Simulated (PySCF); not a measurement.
## Run report: CH5BF2O, frequency calculation

- system: CH5BF2O
- method: RKS PBE0-D4/def2-TZVP, density fitting (PySCF 2.14.0)

The geometry is the product side of a reaction. The reaction was set up to form B1–O6 and H2–H5 and to break B1–H2 and H5–O6 (atoms counted from 1 in the order of the input); sticks are drawn by distance alone. The geometry comes from this level: PBE0-D4/def2-TZVP.

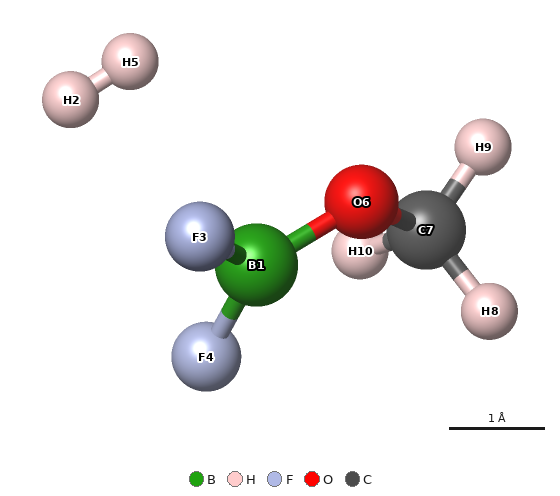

The structure (ball-and-stick view, seen at a tilt; atoms are numbered from 1 in the order of the input).

Input:
```python
import json, numpy as np
from pyscf import gto, scf, dft, mp, cc
EV, BOHR = 27.211386245988, 0.529177210903
mol = gto.M(atom="""
B -1.028717 0.253284 -0.574665
H 1.188493 -0.578307 -2.404443
F -1.503668 1.035953 -1.525659
F -1.347621 -1.035599 -0.611092
H 1.563435 -0.169894 -1.904137
O -0.258289 0.779470 0.386122
C 0.262280 -0.019314 1.436034
H -0.485869 -0.143457 2.222132
H 1.125981 0.502336 1.846415
H 0.569463 -1.003356 1.076514
""", basis="def2-tzvp", charge=0, spin=0, max_memory=8670, verbose=0)
def mean_field(mol, dm=None):
    mf = dft.RKS(mol, xc="pbe0").density_fit()
    mf.conv_tol = 1e-9; mf.grids.level = 4
    mf.kernel(dm0=dm)
    if not mf.converged: mf = mf.newton().run(mf.mo_coeff, mf.mo_occ)
    assert mf.converged
    return mf
def d4(mol):
    from pyscf.dispersion.dftd4 import DFTD4Dispersion
    real = gto.M(atom=[(mol.atom_pure_symbol(i), mol.atom_coord(i)) for i in range(10)], unit='B', charge=mol.charge, spin=None, basis='def2-svp', verbose=0)
    r = DFTD4Dispersion(real, xc="pbe0", atm=True).get_dispersion(grad=True); return r["energy"], r["gradient"]
def energy_and_gradient(mol, dm=None):
    mf = mean_field(mol, dm); e, g = d4(mol)
    return mf, (mf.e_tot + e) * EV, (mf.nuc_grad_method().kernel()[:10] + g) * EV / BOHR
out = {}
from pyscf.hessian import thermo
mf = mean_field(mol); n = mol.natm; h = mf.Hessian().kernel(); x0 = mol.atom_coords()
for i in range(n):
    for a in range(3):
        g = []
        for s in (1, -1):
            x = x0.copy(); x[i, a] += s * 0.005; g.append(d4(mol.set_geom_(x, unit='B', inplace=False))[1])
        h[i, :, a, :] += (g[0] - g[1]) / 0.01
for i in range(n): h[i, i] -= h[i].sum(0)  # translational sum rule: the analytic Hessian lacks the grid's response
w = thermo.harmonic_analysis(mol, h, imaginary_freq=False)['freq_wavenumber']; r = w[w > 0] * 1.239842e-4; T = [298.15, 498.15, 698.15, 898.15]
print("Vibrations: " + " ".join(f"{a:.2f}" for a in w) + f" cm⁻¹, zero-point energy {r.sum() / 2:.6f} eV")
A = [r.sum() / 2 + 8.617333e-5 * t * np.log(1 - np.exp(-r / 8.617333e-5 / t)).sum() for t in T]
out.update(energy=(mf.e_tot + d4(mol)[0]) * EV, converged=True, hessian=(h.transpose(0, 2, 1, 3).reshape(3 * n, -1) * EV / BOHR**2).round(5).tolist(), temperatures=T, free_energy=A)
out['s2'] = mf.spin_square()[0]; out['nelec'] = mol.nelec
print(f"Total energy {out['energy']:.6f} eV, <S^2> {out['s2']:.4f}")
json.dump(out, open("out.json", "w"), default=float)
```

Launch command:
```bash
OMP_NUM_THREADS=4 python run.py
```

The program's output:
```
Vibrations: -27.38 34.22 61.58 92.30 134.45 166.80 226.34 264.20 447.30 531.22 680.84 829.22 1120.98 1186.27 1208.75 1420.51 1453.31 1493.85 1501.60 1546.65 3053.51 3129.01 3153.61 4396.79 cm⁻¹, zero-point energy 1.744041 eV
Total energy -9273.756567 eV, <S^2> 0.0000
```

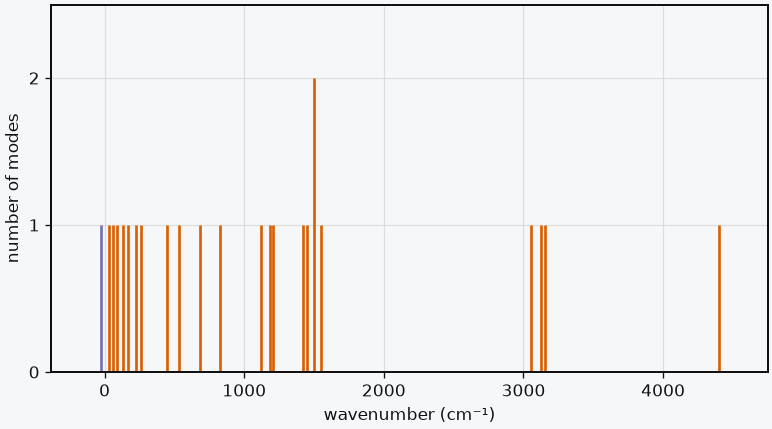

Harmonic vibrational wavenumbers from the force constants; neighbouring modes closer than 20 cm⁻¹ are counted in one stick, and imaginary ones are drawn at negative wavenumbers. 24 modes from 27i to 4397 cm⁻¹, 1 imaginary beyond 8i (27i cm⁻¹): not a clean minimum; so soft a mode can be a shallow saddle, an incomplete relaxation or noise of the force constants.

Results in brief:

```json
{"quantity": "outcome", "value": "converged"}
{"quantity": "total energy", "value": "−9273.7566 eV"}
{"quantity": "hardware", "value": "4 threads of AMD EPYC, 180 GiB of memory available, shared host"}
{"quantity": "wall time", "value": "9.5 min (CPU time 31 min)"}
{"quantity": "peak memory", "value": "2.6 GiB"}
```
